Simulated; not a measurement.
# C13H30Si13 (C26H30 bond sphere): what the fields show

Input

```
crystal:
  periodic: [false, false, false]
  atoms:
    - {symbol: Si, position_ang: [-2.030297, -2.091816, -0.623485]}
    - {symbol: Si, position_ang: [-1.817350, 0.483693, -3.196018]}
    - {symbol: Si, position_ang: [-4.729441, 0.661033, -0.657927]}
    - {symbol: Si, position_ang: [-2.025838, 0.623700, 2.090977]}
    - {symbol: Si, position_ang: [-1.813319, 3.194677, -0.486098]}
    - {symbol: C, position_ang: [0.797338, -1.485210, -2.376859]}
    - {symbol: C, position_ang: [0.970183, -3.517403, -0.174732]}
    - {symbol: C, position_ang: [0.740686, -1.576223, 1.571779]}
    - {symbol: C, position_ang: [2.356027, -1.354311, -0.397695]}
    - {symbol: C, position_ang: [0.462723, 0.446293, -0.451425]}
    - {symbol: C, position_ang: [0.803650, 2.372310, 1.478482]}
    - {symbol: C, position_ang: [2.358823, 0.390580, 1.346153]}
    - {symbol: C, position_ang: [0.976260, 0.171119, 3.511616]}
    - {symbol: Si, position_ang: [-3.392676, -0.757398, -1.983187]}
    - {symbol: Si, position_ang: [-0.133103, -2.969769, -1.619891]}
    - {symbol: Si, position_ang: [-0.043667, -0.814782, -3.945483]}
    - {symbol: Si, position_ang: [-0.678052, -0.653808, 0.651274]}
    - {symbol: Si, position_ang: [-0.498893, 1.630604, -1.634363]}
    - {symbol: Si, position_ang: [-3.388456, 1.984703, 0.757999]}
    - {symbol: Si, position_ang: [-0.125621, 1.617714, 2.965030]}
    - {symbol: Si, position_ang: [-0.035889, 3.941933, 0.808600]}
    - {symbol: C, position_ang: [1.409068, -0.515004, -1.306769]}
    - {symbol: C, position_ang: [1.642990, -2.341003, 0.562773]}
    - {symbol: C, position_ang: [1.645838, -0.568192, 2.334504]}
    - {symbol: C, position_ang: [3.244988, -0.421927, 0.412820]}
    - {symbol: C, position_ang: [1.412024, 1.300714, 0.507837]}
    - {symbol: H, position_ang: [-2.774227, -3.024127, 0.285364]}
    - {symbol: H, position_ang: [-2.416305, 1.441279, -4.180123]}
    - {symbol: H, position_ang: [-5.660380, -0.169384, 0.174284]}
    - {symbol: H, position_ang: [-5.565178, 1.542532, -1.538357]}
    - {symbol: H, position_ang: [-2.769508, -0.283550, 3.025030]}
    - {symbol: H, position_ang: [-2.412472, 4.178877, -1.443487]}
    - {symbol: H, position_ang: [1.684105, -1.990440, -2.817635]}
    - {symbol: H, position_ang: [0.411766, -4.148013, 0.539968]}
    - {symbol: H, position_ang: [1.761390, -4.163926, -0.597938]}
    - {symbol: H, position_ang: [0.326423, -2.301154, 2.297734]}
    - {symbol: H, position_ang: [2.992921, -1.953831, -1.075155]}
    - {symbol: H, position_ang: [1.691907, 2.811907, 1.982087]}
    - {symbol: H, position_ang: [2.997789, 1.067276, 1.944337]}
    - {symbol: H, position_ang: [0.417851, -0.542249, 4.143753]}
    - {symbol: H, position_ang: [1.769312, 0.593501, 4.156399]}
    - {symbol: H, position_ang: [-4.257034, -1.587191, -2.886605]}
    - {symbol: H, position_ang: [-0.265248, -4.056533, -2.641954]}
    - {symbol: H, position_ang: [-0.365389, -1.986716, -4.822495]}
    - {symbol: H, position_ang: [0.905300, 0.074709, -4.694893]}
    - {symbol: H, position_ang: [0.548050, 2.396956, -2.402842]}
    - {symbol: H, position_ang: [-4.250228, 2.889725, 1.588731]}
    - {symbol: H, position_ang: [-0.254195, 2.640643, 4.051406]}
    - {symbol: H, position_ang: [-0.353443, 4.820257, 1.980690]}
    - {symbol: H, position_ang: [0.912625, 4.689022, -0.083346]}
    - {symbol: H, position_ang: [2.078704, 0.173668, -1.864651]}
    - {symbol: H, position_ang: [2.453735, -2.785839, 1.176899]}
    - {symbol: H, position_ang: [2.456326, -1.183401, 2.778292]}
    - {symbol: H, position_ang: [3.983405, -1.002989, 0.993033]}
    - {symbol: H, position_ang: [3.810545, 0.248115, -0.258542]}
    - {symbol: H, position_ang: [2.081456, 1.857048, -0.182295]}
basis:
  gaussian: {orbitals: def2-SVP, fitting: {mean_field: def2-universal-jkfit}, initial_orbitals: start.molden}
hamiltonian: {xc: pbe0, dispersion: d4}
scf: {omitted_lower_state_checks: [starts]}
output: {orbitals: {seedname: orbitals}}
```

Launched as:

```sh
dft run in.yaml --threads 2 --pin off --events-out ev --progress --plain --max-ram 32768MiB --backend cuda --devices 0, --max-vram 18GiB
```

Geometry: r2SCAN-D4/def2-SVP.

The calculation used RKS PBE0-D4/def2-SVP.

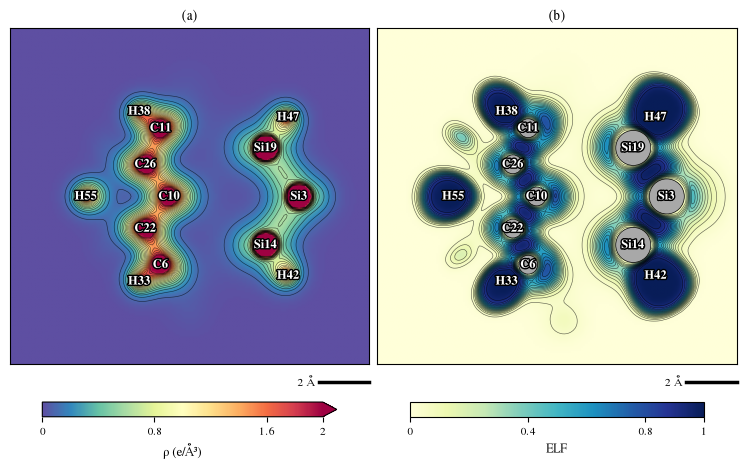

Figure 1. (a) electron density; (b) ELF on the plane of atoms C22, C6 and H33. Grey discs cover the atomic cores in the ELF map.

> Read the bonding off the picture.

Atoms in the plane: Si, C and H.
C–H (1.11 Å): ρ at the midpoint is about 1.8 e/Å³; the ELF climbs to about 1 towards the hydrogen, as it does in any bond to H (an ordinary covalent bond to hydrogen).
C–C (1.57 Å): ρ is about 1.5 e/Å³ halfway; the ELF peaks at about 0.95 between the atoms (localised, covalent bonding).
Si–Si (2.36 Å): ρ at the midpoint is about 0.61 e/Å³; the ELF peaks at about 1 between the atoms; localised, covalent bonding.
Si–H (1.50 Å): the density is about 0.74 e/Å³ at the midpoint; the ELF climbs to about 1 towards the hydrogen.

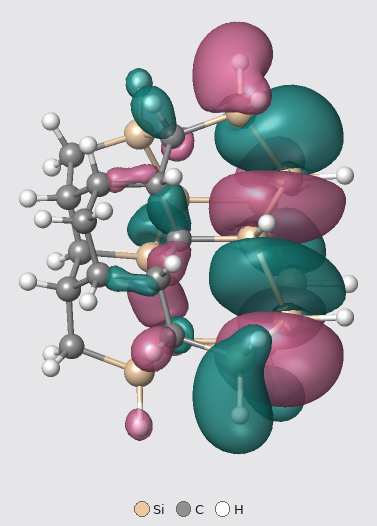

Figure 2. The HOMO−1 at ±0.04 Å⁻³ᐟ² (teal and pink are the two phases), seen at a tilt.

> What is the character of this orbital?

Its weight (Hirshfeld) is mainly on Si2 (about 20 %), Si5 (about 20 %), Si18 (about 15 %), Si16 (about 10 %) and Si21 (about 10 %). Its energy is −6.64 eV.

The PBE0-D4/def2-SVP single point behind this (56 atoms in its input) needed 6.5 s on one NVIDIA H100 GPU, with 2 threads of AMD EPYC 7R13. The host and GPU were shared, so the time is rough. The program was a development build.
